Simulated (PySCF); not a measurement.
```xyz
16
charge 0, multiplicity 1
Si    2.6300   -0.7949    0.5281
Ge    1.0109    0.5942   -0.4336
N    -0.6682    0.2358    0.2698
Si   -1.2827   -1.3795    0.1752
Ge   -1.8695    1.5862    0.4892
H     2.7730   -2.0500   -0.2143
H     3.9282   -0.1136    0.4855
H     2.3214   -1.0991    1.9265
H     1.1712    2.0910   -0.1989
H     0.8601    0.5241   -1.9519
H    -1.8201   -1.6898   -1.1574
H    -0.1437   -2.2597    0.4660
H    -2.3391   -1.4958    1.1815
H    -2.7413    1.2392    1.6600
H    -2.7432    1.7786   -0.7222
H    -1.0947    2.8422    0.7525
```

Describe the molecule in this file.

Formula Ge₂H₁₁NSi₂. Its SMILES string is `[SiH3][GeH2][N]([SiH3])[GeH3]`. Among its groups: Si–H bond, Si–N bond. This geometry has C1 symmetry. Coordination, clear cases only: 2 Si tetrahedral; 2 Ge tetrahedral.

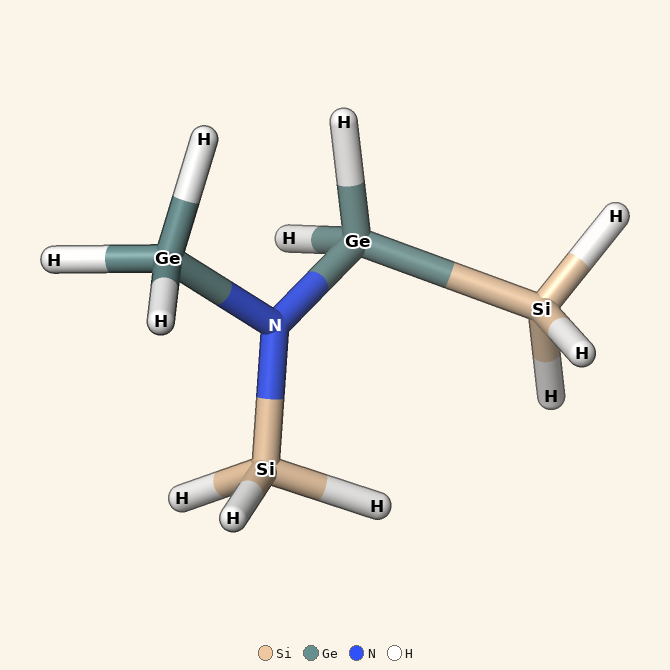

Source: calculation with PySCF.

Time and hardware: the PySCF run behind this (16 atoms in its input) took 2.5 min (wall time) on one thread of Arm Neoverse V1, with a peak memory of 1.3 GiB. The host was shared with other jobs, which can slow a run.
